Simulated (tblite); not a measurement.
**C3H17FO5Si7: geometry relaxation**

- system: C3H17FO5Si7
- method: GFN2-xTB geometry optimisation, gas phase (tblite 0.8.0)

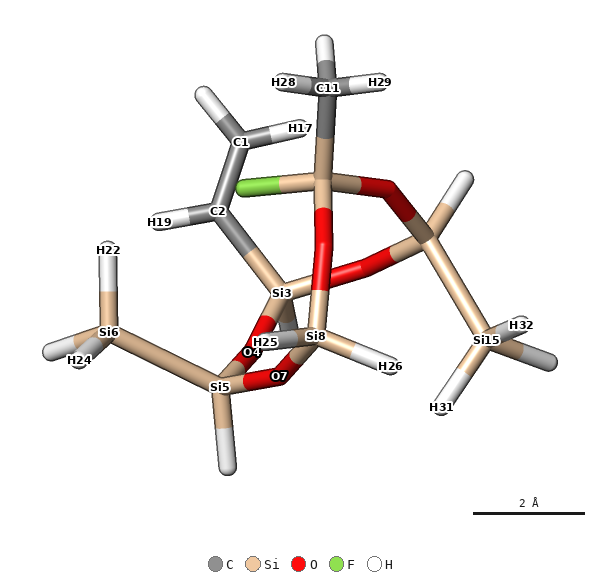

*The starting structure (stick view, seen at a tilt; atoms are numbered from 1 in the order of the input).*

The input
```
{"job": {"xc": "GFN2-xTB", "basis": "xTB", "kind": "relax"}, "charge": 0, "multiplicity": 1}
C      2.264400    -2.376800     1.314000
C      2.651300    -1.446900     0.454700
Si     1.873300    -1.185800    -1.234900
O      1.660700     0.392700    -1.518900
Si     1.273200     1.957500    -1.349100
Si     2.352600     2.811500     0.483200
O     -0.345800     2.130300    -1.210000
Si    -1.739600     2.269100    -0.423900
O     -1.864100     1.196200     0.790300
Si    -1.266500    -0.148800     1.438500
C     -2.067500    -0.491900     3.101400
F      0.312700     0.122700     1.638300
O     -1.433700    -1.401500     0.456600
Si    -1.116300    -2.095100    -0.995100
Si    -2.317100    -1.084600    -2.664300
O      0.458600    -1.968400    -1.349400
H      1.457000    -3.051500     1.077900
H      2.718800    -2.500600     2.285600
H      3.462200    -0.785900     0.738000
H      2.624400    -1.681000    -2.382800
H      1.480400     2.475900    -2.706100
H      2.161900     2.102300     1.778500
H      3.831500     2.845200     0.261300
H      1.966300     4.233300     0.733600
H     -1.769800     3.561400     0.250600
H     -2.790200     1.966700    -1.384400
H     -1.632800    -1.371800     3.562900
H     -1.923900     0.345000     3.776200
H     -3.134000    -0.660600     3.003700
H     -1.257900    -3.508100    -0.627500
H     -1.693500     0.091800    -3.290500
H     -3.665800    -0.659700    -2.245800
H     -2.553300    -2.031000    -3.771300
```

The first line tells a small driver script what to run in tblite; the rest is the geometry in Å.

Machine: 1 CPU thread, shared host.

Command:
```bash
OMP_NUM_THREADS=1 python <driver script> task.json out
```

The program's output
```
step      E/eV     max force
  0   -1438.32323    0.347
  1   -1438.32821    0.240
  2   -1438.33240    0.154
  3   -1438.33281    0.122
  4   -1438.33342    0.066
  5   -1438.33350    0.051
  6   -1438.33359    0.024
  7   -1438.33362    0.021
  8   -1438.33366    0.012
  9   -1438.33367    0.008
 10   -1438.33368    0.006
 11   -1438.33369    0.005
 12   -1438.33369    0.005
 13   -1438.33370    0.004
 14   -1438.33370    0.005
 15   -1438.33370    0.006
 16   -1438.33371    0.005
 17   -1438.33371    0.004
```

Trajectory as extended XYZ (Å, eV, eV/Å), 3 of the 12 frames kept, from step=0 to step=17
```
33
Properties=species:S:1:pos:R:3:forces:R:3 step=0 energy=-1438.32323
C     2.2644   -2.3768    1.3140   -0.0010   0.0000  -0.0030
C     2.6513   -1.4469    0.4547    0.0020   0.0010   0.0000
Si    1.8733   -1.1858   -1.2349    0.0000   0.0000   0.0010
O     1.6607    0.3927   -1.5189    0.0010   0.0000  -0.0010
Si    1.2732    1.9575   -1.3491    0.0080   0.0040   0.0050
Si    2.3526    2.8115    0.4832    0.1530   0.1120   0.2470
O    -0.3458    2.1303   -1.2100    0.0020   0.0000  -0.0030
Si   -1.7396    2.2691   -0.4239    0.0010   0.0020  -0.0010
O    -1.8641    1.1962    0.7903   -0.0030   0.0010  -0.0010
Si   -1.2665   -0.1488    1.4385    0.0020   0.0010   0.0000
C    -2.0675   -0.4919    3.1014    0.0000  -0.0010   0.0030
F     0.3127    0.1227    1.6383    0.0020   0.0030   0.0020
O    -1.4337   -1.4015    0.4566   -0.0010  -0.0020  -0.0010
Si   -1.1163   -2.0951   -0.9951   -0.0010   0.0000  -0.0030
Si   -2.3171   -1.0846   -2.6643   -0.0020   0.0000  -0.0020
O     0.4586   -1.9684   -1.3494    0.0010   0.0000   0.0000
H     1.4570   -3.0515    1.0779    0.0030   0.0010   0.0010
H     2.7188   -2.5006    2.2856   -0.0020   0.0010  -0.0030
H     3.4622   -0.7859    0.7380   -0.0020  -0.0020  -0.0020
H     2.6244   -1.6810   -2.3828    0.0000   0.0000   0.0000
H     1.4804    2.4759   -2.7061   -0.0010  -0.0040   0.0000
H     2.1619    2.1023    1.7785    0.0610   0.1850  -0.2870
H     3.8315    2.8452    0.2613   -0.3160   0.0030   0.0720
H     1.9663    4.2333    0.7336    0.0960  -0.3010  -0.0320
H    -1.7698    3.5614    0.2506    0.0020   0.0010   0.0020
H    -2.7902    1.9667   -1.3844   -0.0020  -0.0010  -0.0020
H    -1.6328   -1.3718    3.5629    0.0000  -0.0030   0.0000
H    -1.9239    0.3450    3.7762   -0.0020   0.0020   0.0020
H    -3.1340   -0.6606    3.0037    0.0000   0.0000   0.0000
H    -1.2579   -3.5081   -0.6275    0.0000  -0.0010   0.0010
H    -1.6935    0.0918   -3.2905   -0.0010  -0.0020   0.0000
H    -3.6658   -0.6597   -2.2458    0.0000  -0.0010   0.0010
H    -2.5533   -2.0310   -3.7713    0.0010   0.0000   0.0020
33
Properties=species:S:1:pos:R:3:forces:R:3 step=9 energy=-1438.33367
C     2.2643   -2.3767    1.3135    0.0010   0.0020  -0.0020
C     2.6513   -1.4468    0.4543    0.0000  -0.0060   0.0040
Si    1.8733   -1.1859   -1.2348    0.0000  -0.0020  -0.0020
O     1.6616    0.3926   -1.5180   -0.0020   0.0030  -0.0050
Si    1.2736    1.9570   -1.3485    0.0040   0.0040   0.0010
Si    2.3525    2.8113    0.4833   -0.0010   0.0000  -0.0010
O    -0.3450    2.1310   -1.2092    0.0020  -0.0020  -0.0070
Si   -1.7392    2.2693   -0.4239    0.0000   0.0000   0.0000
O    -1.8643    1.1961    0.7898   -0.0040  -0.0010   0.0020
Si   -1.2664   -0.1485    1.4386    0.0010  -0.0010   0.0020
C    -2.0674   -0.4919    3.1016    0.0000   0.0000   0.0010
F     0.3126    0.1241    1.6389    0.0010   0.0030   0.0010
O    -1.4336   -1.4013    0.4567    0.0010   0.0000   0.0010
Si   -1.1164   -2.0950   -0.9950   -0.0030   0.0000   0.0000
Si   -2.3175   -1.0847   -2.6643    0.0000   0.0000   0.0000
O     0.4585   -1.9680   -1.3494   -0.0020  -0.0020  -0.0010
H     1.4571   -3.0516    1.0777   -0.0010  -0.0010  -0.0010
H     2.7187   -2.5003    2.2850    0.0010   0.0000   0.0020
H     3.4623   -0.7861    0.7377    0.0020   0.0010   0.0000
H     2.6243   -1.6804   -2.3828    0.0030  -0.0020  -0.0040
H     1.4817    2.4762   -2.7048    0.0010  -0.0010  -0.0020
H     2.1682    2.1167    1.7640    0.0010   0.0020   0.0020
H     3.8124    2.8478    0.2706    0.0000   0.0020   0.0040
H     1.9754    4.2146    0.7358    0.0010   0.0000   0.0030
H    -1.7691    3.5612    0.2509    0.0010   0.0050   0.0040
H    -2.7894    1.9668   -1.3845   -0.0030  -0.0010  -0.0040
H    -1.6329   -1.3720    3.5629    0.0000   0.0000   0.0000
H    -1.9242    0.3450    3.7766    0.0000   0.0000   0.0010
H    -3.1339   -0.6607    3.0036    0.0000   0.0000   0.0000
H    -1.2578   -3.5080   -0.6274    0.0000   0.0000   0.0010
H    -1.6936    0.0915   -3.2906   -0.0010  -0.0010   0.0000
H    -3.6661   -0.6600   -2.2456   -0.0010   0.0000   0.0000
H    -2.5532   -2.0312   -3.7711    0.0000  -0.0010   0.0000
33
Properties=species:S:1:pos:R:3:forces:R:3 step=17 energy=-1438.33371
C     2.2645   -2.3769    1.3134   -0.0010   0.0000  -0.0020
C     2.6515   -1.4473    0.4537   -0.0010   0.0000   0.0020
Si    1.8734   -1.1862   -1.2358    0.0000  -0.0020   0.0020
O     1.6611    0.3924   -1.5197    0.0010  -0.0010   0.0010
Si    1.2738    1.9571   -1.3490    0.0020  -0.0010   0.0020
Si    2.3521    2.8115    0.4837   -0.0010   0.0000   0.0000
O    -0.3453    2.1303   -1.2110    0.0020   0.0000   0.0000
Si   -1.7389    2.2695   -0.4243    0.0000  -0.0010   0.0000
O    -1.8652    1.1962    0.7894    0.0010  -0.0020   0.0000
Si   -1.2663   -0.1478    1.4389    0.0000  -0.0020   0.0010
C    -2.0674   -0.4919    3.1018    0.0000   0.0010   0.0000
F     0.3126    0.1257    1.6394   -0.0010   0.0020   0.0000
O    -1.4328   -1.4010    0.4572    0.0020   0.0010  -0.0010
Si   -1.1165   -2.0949   -0.9947    0.0000   0.0010   0.0000
Si   -2.3179   -1.0850   -2.6641    0.0010  -0.0010   0.0010
O     0.4584   -1.9683   -1.3498    0.0000   0.0000   0.0000
H     1.4574   -3.0518    1.0774   -0.0010  -0.0010  -0.0010
H     2.7185   -2.5005    2.2852    0.0010   0.0020  -0.0030
H     3.4624   -0.7865    0.7373    0.0010   0.0010  -0.0020
H     2.6247   -1.6811   -2.3837   -0.0010   0.0000   0.0000
H     1.4826    2.4758   -2.7055    0.0010   0.0000   0.0010
H     2.1685    2.1180    1.7652   -0.0010   0.0000   0.0000
H     3.8124    2.8488    0.2729   -0.0010   0.0000   0.0000
H     1.9756    4.2147    0.7375   -0.0010   0.0000   0.0000
H    -1.7684    3.5612    0.2515    0.0020   0.0010   0.0000
H    -2.7894    1.9673   -1.3850   -0.0010   0.0010  -0.0020
H    -1.6330   -1.3722    3.5631    0.0000   0.0010  -0.0020
H    -1.9246    0.3447    3.7771    0.0000   0.0000   0.0000
H    -3.1339   -0.6609    3.0035    0.0000   0.0000   0.0000
H    -1.2579   -3.5080   -0.6269    0.0000   0.0010   0.0010
H    -1.6940    0.0910   -3.2907   -0.0010  -0.0010   0.0000
H    -3.6666   -0.6603   -2.2454    0.0000  -0.0010   0.0000
H    -2.5534   -2.0318   -3.7709    0.0000   0.0000   0.0010
```

Summary

```json
{"quantity": "outcome", "value": "converged"}
{"quantity": "total energy", "value": "−1438.3337 eV"}
{"quantity": "peak memory", "value": "0.25 GiB"}
```

Timing: the GFN2-xTB geometry optimisation behind this (33 atoms in its input) needed 0.49 s of wall time on one thread of Arm Neoverse V1. The machine was shared with other jobs.
